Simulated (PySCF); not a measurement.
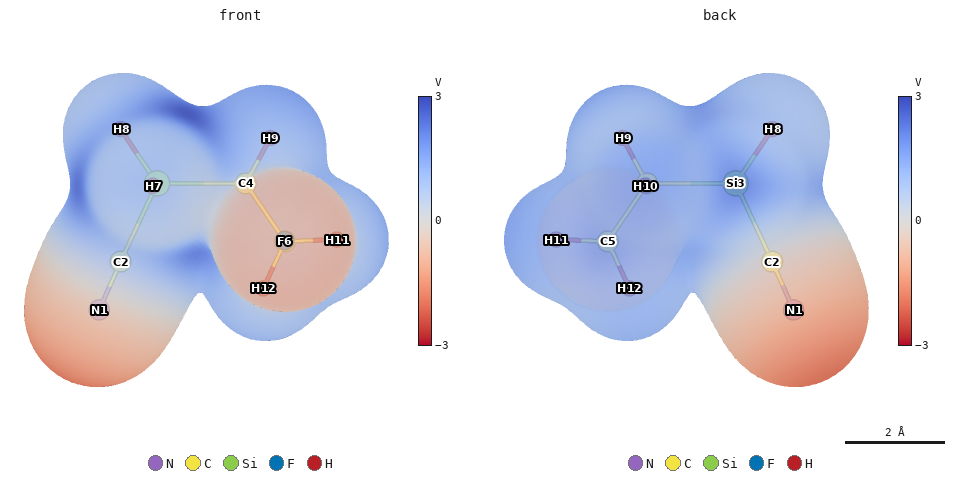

C$_{3}$H$_{6}$FNSi. The molecular electrostatic potential painted on the density surface at 0.004 e/bohr³, seen from the front and from behind; red is negative and blue positive.

Geometry: GFN2-xTB.

Computed with PBE0/pcSseg-1, SCF density, gas phase, non-relativistic (PySCF 2.14.0).

```xyz
12

N     2.6652   -1.4747   -0.7685
C     2.0363   -0.5455   -0.5373
Si    0.9817    0.9524   -0.1562
C    -0.5442    0.2605    0.7601
C    -1.3432   -0.7032   -0.1007
F    -1.7475   -0.0797   -1.2596
H     0.6365    1.5742   -1.4306
H     1.7587    1.8101    0.7402
H    -1.1954    1.0824    1.0618
H    -0.2489   -0.2650    1.6690
H    -2.2556   -1.0455    0.4001
H    -0.7423   -1.5668   -0.4044
```

Describe the electrostatic potential map.

Answer. The most negative region (about −1.9 V) lies over N1, the most positive (about +2.7 V) over Si3. N1 is a likely acceptor of a hydrogen bond.

Timing: the PBE0/pcSseg-1 NMR shielding run behind this (12 atoms in its input) took 30 s (wall time) on one thread of Arm Neoverse N1, with a peak memory of 0.67 GiB. The host was shared, so the time is rough.
